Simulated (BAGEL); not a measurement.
**BNH3 (SMILES B[NH]): levels of theory compared**

We compute a comparison of 4 runs (UHF/STO-3G, UHF/3-21G, UHF/def2-SVP, UHF/pcseg-1) of BNH3. 

Program for the calculation: BAGEL 1.2.2.

5 further runs of the same task are left out: 2 that didn't finish, 3 set aside as unsound or not needed.

## (1) The structure to begin with

BNH3: 5 atoms, total charge 0, spin state doublet. As SMILES, `B[NH]`. The coordinates come from a PBE0-D4/def2-TZVP relaxation.

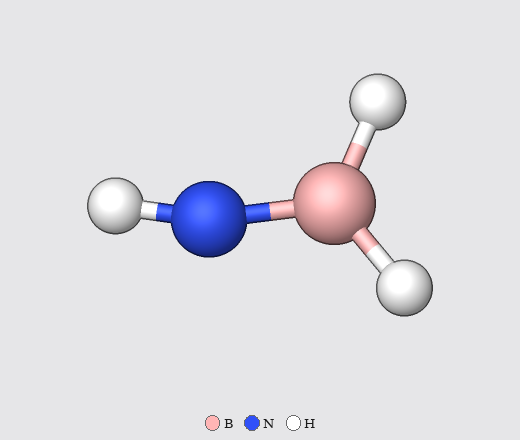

Viewed from a chosen angle; boron pink, nitrogen blue, hydrogen white.

## (2) A single-point energy at UHF/STO-3G (density fitting with qzvpp-jkfit) (run 1)

input.json

```json
{ "bagel" : [

{
  "title" : "molecule",
  "basis" : "sto-3g",
  "df_basis" : "qzvpp-jkfit",
  "angstrom" : "true",
  "geometry" : [
    { "atom" : "B", "xyz" : [   -0.310800,   -0.370100,   -0.091600 ] },
    { "atom" : "N", "xyz" : [    0.531200,    0.655200,   -0.019800 ] },
    { "atom" : "H", "xyz" : [   -0.414800,   -1.107400,    0.862500 ] },
    { "atom" : "H", "xyz" : [   -0.964100,   -0.573100,   -1.081900 ] },
    { "atom" : "H", "xyz" : [    1.208400,    1.321700,    0.289300 ] }
  ]
},
{
  "title" : "uhf",
  "nopen" : 1
},
{
  "title" : "print",
  "file" : "orbitals.molden",
  "orbitals" : "true"
}

]}
```

The run is started by

```
$ BAGEL_NUM_THREADS=1 BAGEL input.json > input.out
```

Output:

```text
* using 1 threads per process

  ===============================================================
  ===============================================================

  *** Geometry ***

  { "atom" : "B", "xyz" : [     -0.587327,     -0.699388,     -0.173099 ] },
  { "atom" : "N", "xyz" : [      1.003823,      1.238149,     -0.037417 ] },
  { "atom" : "H", "xyz" : [     -0.783858,     -2.092683,      1.629889 ] },
  { "atom" : "H", "xyz" : [     -1.821885,     -1.083002,     -2.044495 ] },
  { "atom" : "H", "xyz" : [      2.283545,      2.497651,      0.546698 ] },

  Number of auxiliary basis functions:      206

  Since a DF basis is specified, we compute 2- and 3-index integrals:
    o Being stored without compression. Storage requirement is 0.000 GB

  Number of basis functions:       13
  Number of electrons      :       15

    * METHOD: MOLECULE                             0.03

  *** Open-shell HF ***

  === Nuclear Repulsion ===
    27.1481358065

      * DIIS with orbital gradients will be used.

  === UHF iteration (sto-3g) ===
      0        -79.75178274          0.05021270           0.00
      1        -79.79894087          0.02155225           0.00
      2        -79.80884318          0.00878134           0.00
      3        -79.81080648          0.00378611           0.00
      4        -79.81175827          0.00041634           0.00
      5        -79.81188411          0.00013995           0.00
      6        -79.81192964          0.00007992           0.00
      7        -79.81195887          0.00005817           0.00
      8        -79.81197999          0.00002007           0.00
      9        -79.81198038          0.00000793           0.00
     10        -79.81198033          0.00000391           0.00
     11        -79.81198048          0.00000338           0.00
     12        -79.81198052          0.00000080           0.00
     13        -79.81198053          0.00000025           0.00
     14        -79.81198053          0.00000009           0.00
     15        -79.81198053          0.00000007           0.00
     16        -79.81198053          0.00000004           0.00
     17        -79.81198053          0.00000003           0.00
     18        -79.81198053          0.00000002           0.00
     19        -79.81198053          0.00000001           0.00
    * SCF iteration converged.

    * S^2 (UHF) is 0.7793

    * Permanent dipole moment:
           (   -0.481261,    -0.522217,    -0.143084) a.u.

    * METHOD: UHF                                  0.07

    * METHOD: PRINT                                0.00

  ===============================================================
```

It took 0.22 s on 1 thread of Arm Neoverse V1, shared host.

## (3) A single-point energy at UHF/3-21G (density fitting with qzvpp-jkfit) (run 2)

calc.json

```json
{ "bagel": [

{
  "title": "molecule",
  "basis": "3-21g",
  "df_basis": "qzvpp-jkfit",
  "angstrom": "false",
  "geometry": [
    { "atom": "B", "xyz": [    -0.58732688,    -0.69938764,    -0.17309891 ] },
    { "atom": "N", "xyz": [     1.00382252,     1.23814856,    -0.03741658 ] },
    { "atom": "H", "xyz": [    -0.78385840,    -2.09268271,     1.62988878 ] },
    { "atom": "H", "xyz": [    -1.82188496,    -1.08300204,    -2.04449469 ] },
    { "atom": "H", "xyz": [     2.28354505,     2.49765102,     0.54669777 ] }
  ]
},

{
  "title": "uhf",
  "nopen": 1
},

{
  "title": "print",
  "file": "orbitals.molden",
  "orbitals": "true"
}

]}
```

The run is started by

```
$ BAGEL_NUM_THREADS=1 BAGEL calc.json > calc.out
```

Output:

```text
* using 1 threads per process

  ===============================================================
  ===============================================================

  *** Geometry ***

  { "atom" : "B", "xyz" : [     -0.587327,     -0.699388,     -0.173099 ] },
  { "atom" : "N", "xyz" : [      1.003823,      1.238149,     -0.037417 ] },
  { "atom" : "H", "xyz" : [     -0.783858,     -2.092683,      1.629889 ] },
  { "atom" : "H", "xyz" : [     -1.821885,     -1.083002,     -2.044495 ] },
  { "atom" : "H", "xyz" : [      2.283545,      2.497651,      0.546698 ] },

  Number of auxiliary basis functions:      206

  Since a DF basis is specified, we compute 2- and 3-index integrals:
    o Being stored without compression. Storage requirement is 0.001 GB

  Number of basis functions:       24
  Number of electrons      :       15

    * METHOD: MOLECULE                             0.03

  *** Open-shell HF ***

  === Nuclear Repulsion ===
    27.1481357944

      * DIIS with orbital gradients will be used.

  === UHF iteration (3-21g) ===
      0        -80.25630819          0.09281783           0.00
      1        -80.33566025          0.06298900           0.00
      2        -80.37080421          0.03963982           0.00
      3        -80.38905339          0.00666148           0.00
      4        -80.39302315          0.00152399           0.00
      5        -80.39339160          0.00028568           0.00
      6        -80.39346100          0.00008051           0.00
      7        -80.39348099          0.00005598           0.00
      8        -80.39349519          0.00003658           0.00
      9        -80.39350155          0.00001084           0.00
     10        -80.39350168          0.00000447           0.00
     11        -80.39350182          0.00000279           0.00
     12        -80.39350189          0.00000123           0.00
     13        -80.39350190          0.00000021           0.00
     14        -80.39350190          0.00000006           0.00
     15        -80.39350190          0.00000003           0.00
     16        -80.39350190          0.00000002           0.00
     17        -80.39350190          0.00000001           0.00
     18        -80.39350190          0.00000001           0.00
    * SCF iteration converged.

    * S^2 (UHF) is 0.7780

    * Permanent dipole moment:
           (   -0.527055,    -0.555759,    -0.182527) a.u.

    * METHOD: UHF                                  0.09

    * METHOD: PRINT                                0.00

  ===============================================================
```

Run time: 0.26 s. Hardware: 1 thread of Arm Neoverse V1, shared host.

Run 3 isn't shown in full; the table further down has it.

## (4) The energy at UHF/pcseg-1 (density fitting with qzvpp-jkfit) (run 4)

calc.json

```json
{ "bagel": [

{
  "title": "molecule",
  "basis": "pcseg-1.json",
  "df_basis": "qzvpp-jkfit",
  "angstrom": true,
  "geometry": [
    { "atom": "B", "xyz": [   -0.310800,   -0.370100,   -0.091600 ] },
    { "atom": "N", "xyz": [    0.531200,    0.655200,   -0.019800 ] },
    { "atom": "H", "xyz": [   -0.414800,   -1.107400,    0.862500 ] },
    { "atom": "H", "xyz": [   -0.964100,   -0.573100,   -1.081900 ] },
    { "atom": "H", "xyz": [    1.208400,    1.321700,    0.289300 ] }
  ]
},
{ "title": "uhf", "nopen": 1 },
{ "title": "print", "file": "orbitals.molden", "orbitals": true }

]}
```

The basis set pcseg-1 is read from a file made from the Basis Set Exchange's data (not shown).

The run is started by

```
$ BAGEL_NUM_THREADS=1 BAGEL calc.json > calc.out
```

Output:

```text
* using 1 threads per process

  ===============================================================
  ===============================================================

  *** Geometry ***

  { "atom" : "B", "xyz" : [     -0.587327,     -0.699388,     -0.173099 ] },
  { "atom" : "N", "xyz" : [      1.003823,      1.238149,     -0.037417 ] },
  { "atom" : "H", "xyz" : [     -0.783858,     -2.092683,      1.629889 ] },
  { "atom" : "H", "xyz" : [     -1.821885,     -1.083002,     -2.044495 ] },
  { "atom" : "H", "xyz" : [      2.283545,      2.497651,      0.546698 ] },

  Number of auxiliary basis functions:      206

  Since a DF basis is specified, we compute 2- and 3-index integrals:
    o Being stored without compression. Storage requirement is 0.003 GB

  Number of basis functions:       43
  Number of electrons      :       15

    * METHOD: MOLECULE                             0.04

  *** Open-shell HF ***

  === Nuclear Repulsion ===
    27.1481358065

      * DIIS with orbital gradients will be used.

  === UHF iteration (pcseg-1.json) ===
      0        -80.63366592          0.06229543           0.01
      1        -80.73691601          0.04593453           0.01
      2        -80.78391278          0.02894302           0.01
      3        -80.81520055          0.00470342           0.01
      4        -80.82042985          0.00183270           0.01
      5        -80.82139463          0.00046303           0.01
      6        -80.82151212          0.00008937           0.01
      7        -80.82153700          0.00003635           0.01
      8        -80.82154754          0.00002090           0.01
      9        -80.82155249          0.00000874           0.01
     10        -80.82155307          0.00000375           0.01
     11        -80.82155320          0.00000168           0.01
     12        -80.82155324          0.00000065           0.01
     13        -80.82155325          0.00000028           0.01
     14        -80.82155325          0.00000013           0.01
     15        -80.82155325          0.00000008           0.01
     16        -80.82155325          0.00000003           0.01
     17        -80.82155325          0.00000001           0.01
     18        -80.82155325          0.00000001           0.01
    * SCF iteration converged.

    * S^2 (UHF) is 0.7721

    * Permanent dipole moment:
           (   -0.453338,    -0.477504,    -0.157882) a.u.

    * METHOD: UHF                                  0.15

    * METHOD: PRINT                                0.01

  ===============================================================
```

Run time: 0.32 s. Hardware: 1 thread of Arm Neoverse V1, shared host.

## (5) Overview of the runs

| run | level | energy (Eh) | dipole moment (D) | ⟨S²⟩ | wall time |
| --- | --- | --- | --- | --- | --- |
| 1 | UHF/STO-3G (density fitting with qzvpp-jkfit) | -79.811981 | 1.84 | 0.779 | 0.22 s |
| 2 | UHF/3-21G (density fitting with qzvpp-jkfit) | -80.393502 | 2.00 | 0.778 | 0.26 s |
| 3 | UHF/def2-SVP (density fitting with qzvpp-jkfit) | -80.781137 | 1.85 | 0.774 | 0.34 s |
| 4 | UHF/pcseg-1 (density fitting with qzvpp-jkfit) | -80.821553 | 1.72 | 0.772 | 0.32 s |

## (6) Results

| quantity | value |
| --- | --- |
| run 4: total energy | -80.82155 Eh |
| run 4: dipole moment | 1.72 D |
| run 4: ⟨S²⟩ | 0.772 |

In words: The dipole moment (its size) runs from 1.72 D (UHF/pcseg-1) to 2.00 D (UHF/3-21G). In run 1 the basis is minimal, so the values are rough. All runs together took 1.1 s, the longest 0.34 s.
